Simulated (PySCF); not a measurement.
## Run report: Sn₂H₆, frequency calculation

The run: frequency calculation of Sn₂H₆. Method and program: HF/def2-SVP, RHF, core potentials def2-svp (PySCF 2.14.0).

The geometry was optimised with HF/def2-SVP saddle symmetrised.

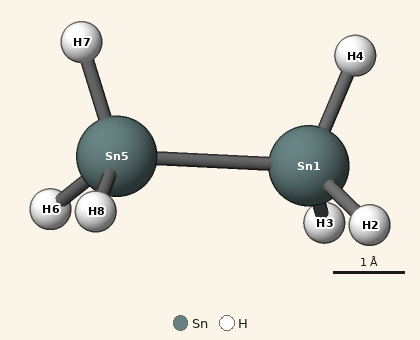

Figure 1. The structure as given in the input (ball-and-stick view, seen at a tilt; atoms are numbered from 1 in the order of the input). Sticks mark near contacts. Bond lengths as drawn: H–Sn 1.71 Å and Sn–Sn 2.82 Å.

Input (run.py)
```python
import numpy
from pyscf import gto, symm
from pyscf.hessian import thermo

system = gto.M(
    atom=[
    ('Sn', (-1.054554, 0.703636, -0.618368)),
    ('H', (-1.553541, 2.017911, 0.358038)),
    ('H', (-0.557835, 1.317575, -2.136928)),
    ('H', (-2.399444, -0.325708, -0.866158)),
    ('Sn', (1.054554, -0.703636, 0.618368)),
    ('H', (2.449378, -0.688944, -0.373562)),
    ('H', (0.607770, -2.332226, 0.897207)),
    ('H', (1.453672, 0.011392, 2.121403)),
],
    ecp={'Sn': 'def2-svp'},
    basis='def2-svp',
    max_memory=1860,
    verbose=3,
)

mf = system.RHF()
mf = mf.density_fit(auxbasis='def2-universal-jkfit')
mf.kernel()

e_tot = mf.e_tot
print(f'total energy: {e_tot:.8f} hartree')
hess = mf.Hessian().kernel()
modes = thermo.harmonic_analysis(system, hess)
print('frequencies (1/cm)', numpy.round(modes['freq_wavenumber'], 1))
symm.geom.TOLERANCE = 1e-3  # for the symmetry number
th = thermo.thermo(mf, modes['freq_au'], 800, 101325)
thermo.dump_thermo(system, th)
```

Launched with:
```bash
OMP_NUM_THREADS=1 python run.py
```

What the program printed
```
converged SCF energy = -430.144515472912
total energy: -430.14451547 hartree
frequencies (1/cm) [   0. +72.5j  185.4 +0.j   340.7 +0.j   340.7 +0.j   488.1 +0.j
  488.1 +0.j   704.  +0.j   794.6 +0.j   801.2 +0.j   801.2 +0.j
  803.5 +0.j   803.5 +0.j  1995.2 +0.j  1995.2 +0.j  2002.4 +0.j
 2002.4 +0.j  2007.4 +0.j  2021.3 +0.j ]
temperature 800.0000 [K]
pressure 101325.00 [Pa]
Rotational constants [GHz] 32.52784 1.00156 1.00156
Symmetry number 6
Zero-point energy (ZPE) 0.04232 [Eh]   111102.576 [J/mol]
                           tot       elec      trans        rot        vib
Entropy [J/mol/K]       411.829      0.000    197.794    109.086    104.950
Cv [J/mol/K]            125.897      0.000     12.472     12.472    100.953
Cp [J/mol/K]            134.211      0.000     20.786     12.472    100.953
Internal energy [J/mol]                      9977.352   9977.352 156853.315
Internal energy [Eh]   -430.07717  -430.14452
Enthalpy [J/mol]                            16628.920   9977.352 156853.315
Enthalpy [Eh]          -430.07464
Gibbs free energy [J/mol]                  -141606.135 -77291.137  72893.302
Gibbs free energy [Eh] -430.20013
```

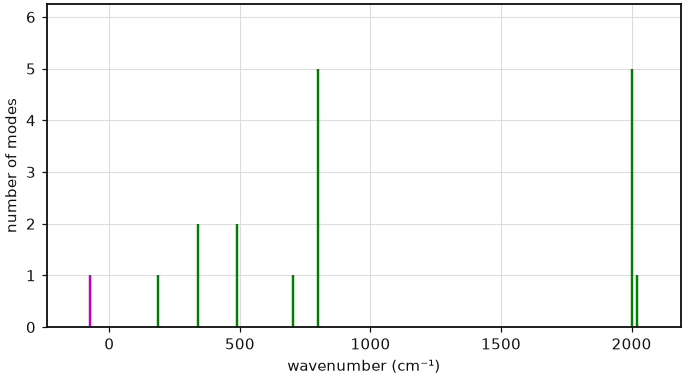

Figure 2. Harmonic vibrational wavenumbers from the force constants; neighbouring modes closer than 10 cm⁻¹ are counted in one stick, and imaginary ones are drawn at negative wavenumbers. 18 modes from 72i to 2021 cm⁻¹, 1 imaginary beyond 8i (72i cm⁻¹): not a clean minimum; so soft a mode can be a shallow saddle, an incomplete relaxation or noise of the force constants.

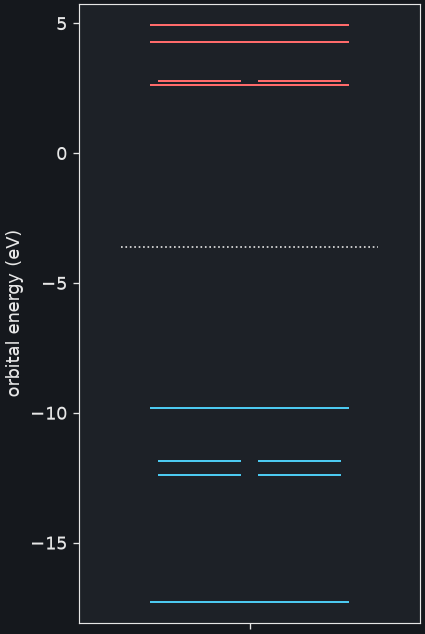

Figure 3. Orbital energies near the frontier; the dotted line parts filled from empty levels, and levels within 0.02 eV of each other stand side by side. Highest filled −9.83 eV, lowest empty 2.63 eV, 12.46 eV apart.

Key numbers

| quantity | value |
| --- | --- |
| outcome | converged |
| total energy | −430.144515 hartree |
| basis functions | 82 |
| HOMO | −9.83 eV |
| LUMO | 2.63 eV |
| zero-point energy | 0.042317 hartree |
| dipole moment | 0.00 D |
| wavenumbers, lowest and highest | 72i and 2021 cm⁻¹ |
| hardware | 1 thread of Intel Xeon @ 2.50GHz (Skylake/Cascade Lake), 189 GiB of memory available, shared host |
| wall time | 61 s |
| peak memory | 0.66 GiB |
